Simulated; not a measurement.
# CH4AlNO: what the fields show

```
atom    x (Å)    y (Å)    z (Å)
   N  -1.1795   1.3749   0.1176
   C   0.0922   1.1661   0.1947
  Al   1.0715  -0.3025  -0.9104
   O  -0.3152  -1.5574   0.0934
   H  -1.6144   0.7065  -0.5483
   H   0.6072   1.8855   0.8736
   H  -1.0055  -1.1897   0.6746
   H  -0.5407  -2.4706  -0.1374
```

Level of theory: RKS B3LYP/def2-SVP.

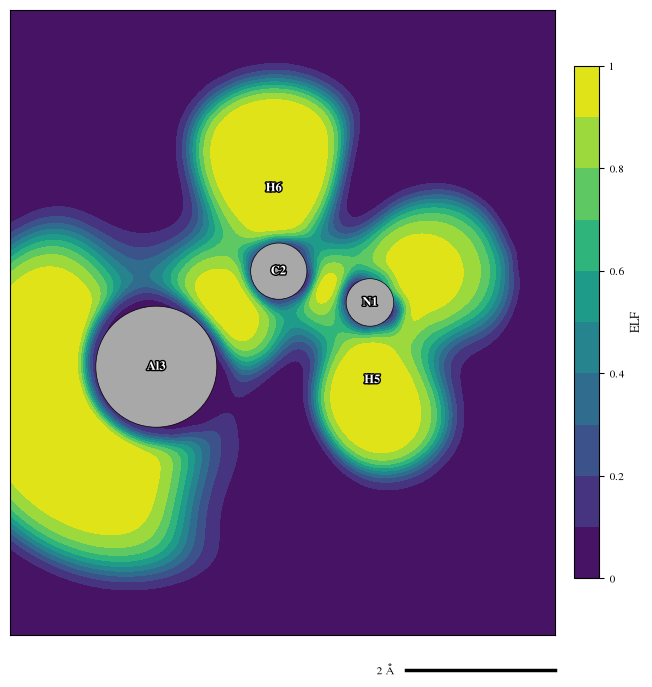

Figure 1. ELF on the plane of atoms N1, C2 and H6. Grey discs cover the atomic cores.

Read the bonding off the picture.

- Atoms in the plane: N, C, Al and H.
- C–N (1.29 Å): the ELF peaks at about 0.95 between the atoms (localised, covalent bonding).
- C–Al (2.08 Å): the ELF peaks at about 1 between the atoms; a polar covalent bond.
- N–H (1.04 Å): the ELF climbs to about 1 towards the hydrogen, as it does in any bond to H (a covalent bond by its length).
- C–H (1.12 Å): the ELF climbs to about 1 towards the hydrogen; an ordinary covalent bond to hydrogen.
- The ELF also peaks beside Al3 and N1, away from the bonds: lone-pair regions.

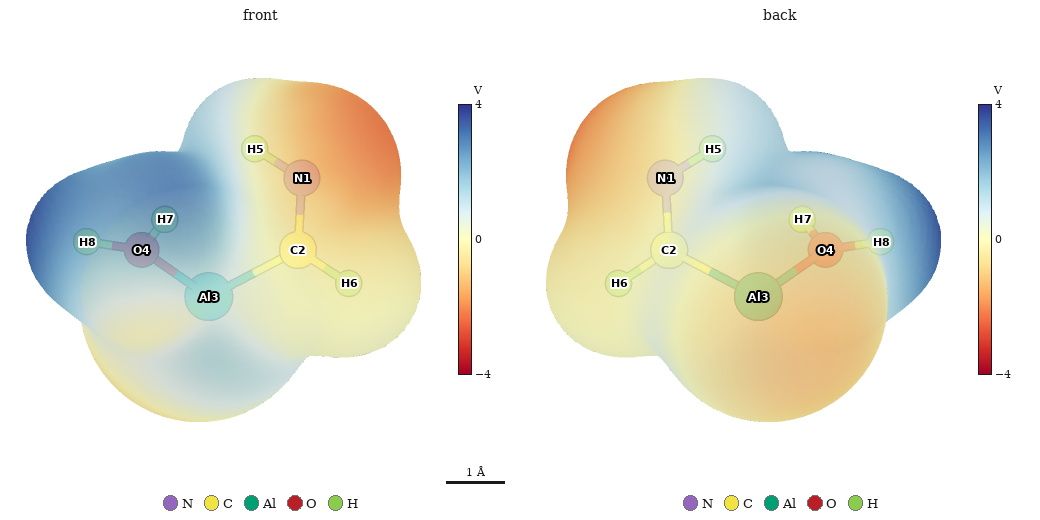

Figure 2. The molecular electrostatic potential painted on the density surface at 0.002 e/bohr³, seen from the front and from behind; the colour scale runs from red (negative) to blue (positive).

Describe the electrostatic potential map.

The most negative region (about −2.2 V) lies over N1, the most positive (about +3.5 V) over H8. N1 is a likely acceptor of a hydrogen bond.

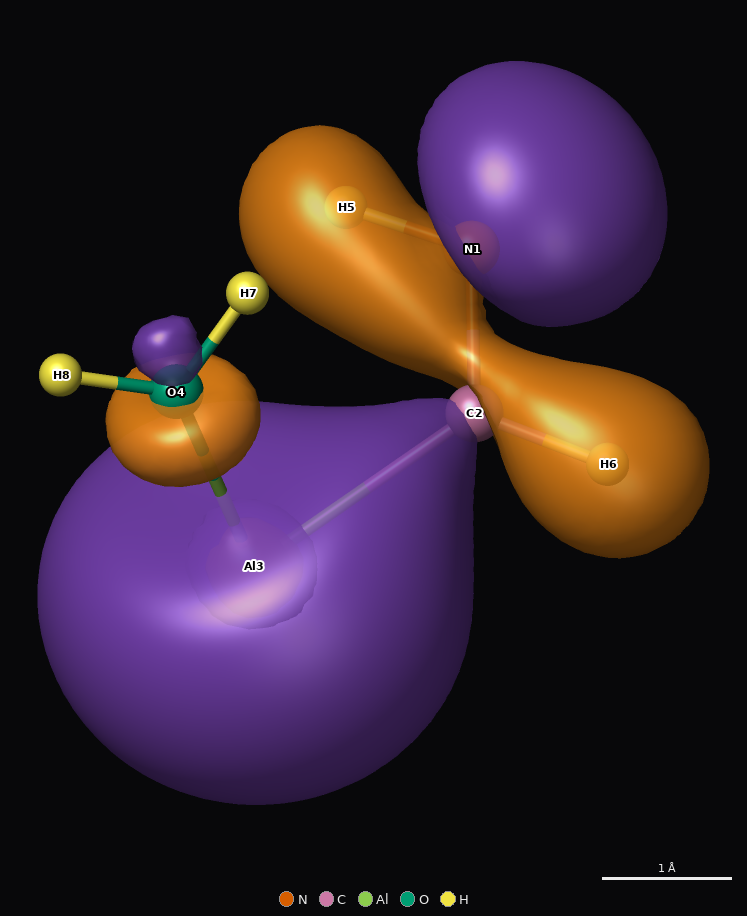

Figure 3. The HOMO−1 at ±0.08 Å⁻³ᐟ² (orange and purple are the two phases), seen at a tilt.

What is the character of this orbital?

Its weight (Hirshfeld) is mainly on Al3 (about 40 %), N1 (about 40 %) and C2 (about 10 %). Its energy is −6.62 eV.

Time and hardware: the B3LYP/def2-SVP relaxation behind this (8 atoms in its input) took 2.8 min on one thread of Arm Neoverse N1, with a peak memory of 0.16 GiB. Launch command: `dft run input.yaml --threads 1 --pin off --max-ram 2048MiB --backend cpu --events-out ev --progress --plain --runs-dir out`. The host was shared, and the program was a development build.
